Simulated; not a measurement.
A series of calculations on BH2ClF2

### Relaxation

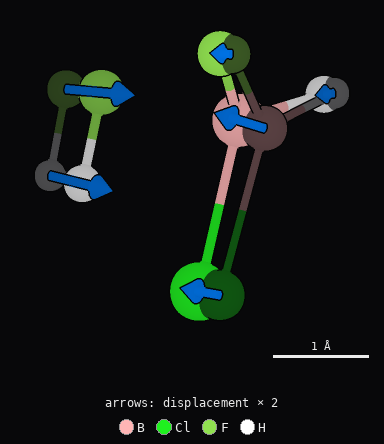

This is a relaxation of BH2ClF2. The starting structure is drawn faded, the final one solid; blue arrows show the displacements, 2 times their true length. The two geometries are superimposed by the best rigid fit.

A ball-and-stick model, seen at a tilt.

The run was meant to prepare an end point of a later path (reaction) calculation, from a guessed geometry; whether the relaxed structure still is that end point isn't judged here.

The calculation used RKS LDA/def2-SVP. Settings: no spin polarisation; force threshold 0.03 eV/Å; at most 50 steps.

> Describe the change and its energy.

The energy falls by 0.287 eV in 8 accepted moves (9 points after the start). The largest force component goes from 1.1 to 0.026 eV/Å. The line search rejected the trial step at point 5 of the run, counted from 0. The largest move after the best rigid fit is that of an F atom, 0.43 Å. Largest moves by element: F 0.43 Å, H 0.43 Å, B 0.34 Å, Cl 0.27 Å. Among the contacts that change: B–F 2.510 → 1.740 Å, Cl–H 2.564 → 1.920 Å, F–H 0.933 → 0.993 Å, B–Cl 1.825 → 1.856 Å. Bond angles that change, for instance: Cl–B–H 120.2° → 116.1°, Cl–B–F 116.9° → 114.3°.

Limits of the set-up: the start holds two separate molecules, 2.5 Å apart at their closest, whose relative position is a soft coordinate and is computed without a dispersion correction.

### Relaxation

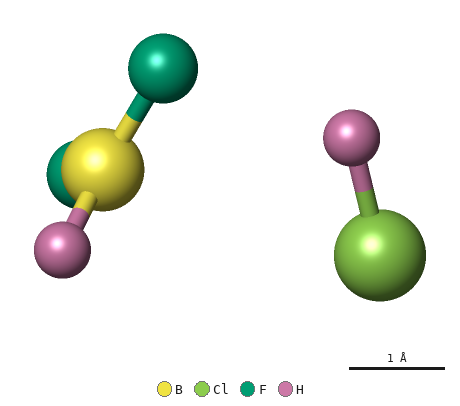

This is the input geometry for a relaxation of BH2ClF2. Style: ball-and-stick. Shown from a free direction.

The run was meant to prepare an end point of a later path (reaction) calculation, from a guessed geometry; whether the relaxed structure still is that end point isn't judged here.

The calculation used an electronic-structure code, RKS LDA/def2-SVP.

Input
```yaml
crystal:
  periodic: [false, false, false]
  atoms:
    - { symbol: B, position_ang: [0.005516, 0.383075, -0.418528] }
    - { symbol: Cl, position_ang: [0.028166, -0.091425, 2.600474] }
    - { symbol: F, position_ang: [1.154967, -0.182875, -0.678726] }
    - { symbol: H, position_ang: [-1.048863, -0.158557, -0.674177] }
    - { symbol: F, position_ang: [0.036805, 1.61644, 0.058687] }
    - { symbol: H, position_ang: [0.065008, 1.162044, 2.127969] }
basis:
  gaussian: { orbitals: def2-SVP }
hamiltonian:
  xc: lda
relax:
  f_tol: 0.03
  max_steps: 50
```

Run as
```bash
dft run input.yaml --threads 1 --pin off --max-ram 2048MiB --backend cpu --events-out ev --progress --plain --runs-dir out
```

Q: Where does the relaxation end?

A: Cl2 moves most after the best rigid fit: 0.24 Å. Largest moves by element: Cl 0.24 Å, H 0.15 Å, B 0.10 Å, F 0.07 Å. Some distances before and after: B1–Cl2 3.056 → 2.729 Å, Cl2–H6 1.340 → 1.305 Å, B1–F5 1.323 → 1.329 Å. Over 7 geometry steps the energy falls by 4.15 kJ/mol. Largest force component: 0.92 eV/Å at the start, 0.0048 eV/Å at the end.

Step by step:

```csv
step,"E − E(0), kJ/mol","largest force component, eV/Å"
0,0.00,0.9197
1,-0.07,0.8104
2,-2.80,0.4387
3,-3.53,0.3001
4,-3.95,0.1296
5,-4.08,0.0384
6,-4.12,0.0325
7,-4.15,0.0048
```

Final geometry:

```xyz
6

B     0.0132    0.3837   -0.3209
Cl    0.0000   -0.1188    2.3610
F     1.1602   -0.1810   -0.6091
H    -1.0434   -0.1744   -0.5283
F     0.0463    1.6649    0.0295
H     0.0652    1.1544    2.0835
```

After the run, drawn alike:

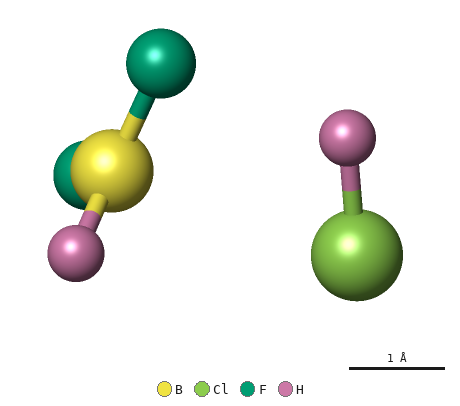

### Path

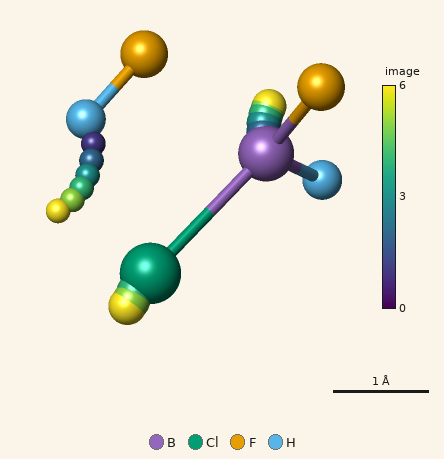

NEB run on BH2ClF2. Images are numbered from 0 (start) to 6 (end). The start is drawn whole; smaller spheres mark the moving atoms (B, Cl, H) in the later images, joined by lines and coloured by the number of the image. Style: ball-and-stick. Shown at a tilt.

Method: RKS LDA/def2-SVP. Run with 5 movable images; climbing image; force threshold 0.05 eV/Å; iteration limit 60; starting path through a guess of the saddle point.

Question: What moves, how far, and at what cost in energy?

Answer: Breaking: B–Cl (1.86 → 2.73 Å), F–H (0.99 → 2.12 Å). Forming: B–F (1.74 → 1.33 Å), Cl–H (1.92 → 1.30 Å). Forward barrier 0.9 kcal/mol, backward barrier 11.5 kcal/mol, with image 1 at the top; the reaction energy is −10.6 kcal/mol. The band converged in 10 iterations, with a climbing image at the top. At the top, the vibrational analysis gives one imaginary mode (450i cm⁻¹), as a transition state must have.

Cost: 52 s on 1 thread of Arm Neoverse V1, with other jobs on the host, peak memory 0.11 GiB.
